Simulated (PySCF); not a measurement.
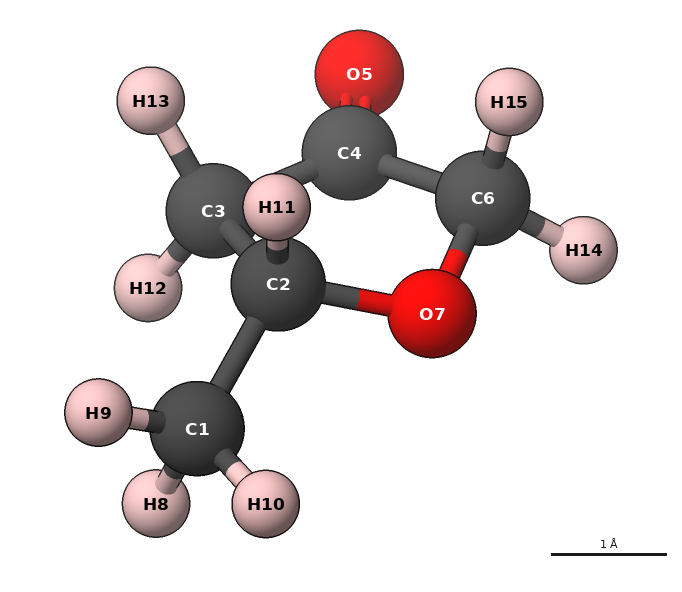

Orthographic view with a scale bar. Geometry: a frame of a GFN2-xTB molecular-dynamics simulation, not a minimum.

Give an XYZ file in the frame of the picture: x to the right, y up, z towards the viewer, origin at the mean of the atomic positions.

```xyz
15
C5H8O2
C   -0.90  -1.40   1.12
C   -0.19  -0.13   0.68
C   -0.76   0.51  -0.66
C    0.43   1.01  -1.37
O    0.52   1.70  -2.32
C    1.60   0.62  -0.50
O    1.15  -0.39   0.37
H   -1.26  -2.05   0.23
H   -1.76  -1.26   1.72
H   -0.30  -2.06   1.71
H   -0.20   0.54   1.55
H   -1.33  -0.17  -1.28
H   -1.30   1.47  -0.43
H    2.48   0.16  -0.95
H    1.83   1.46   0.14
```

Cost: the PBE0/pcSseg-1 NMR shielding run behind this (15 atoms in its input) needed 54 s of wall time on one thread (processor not recorded).
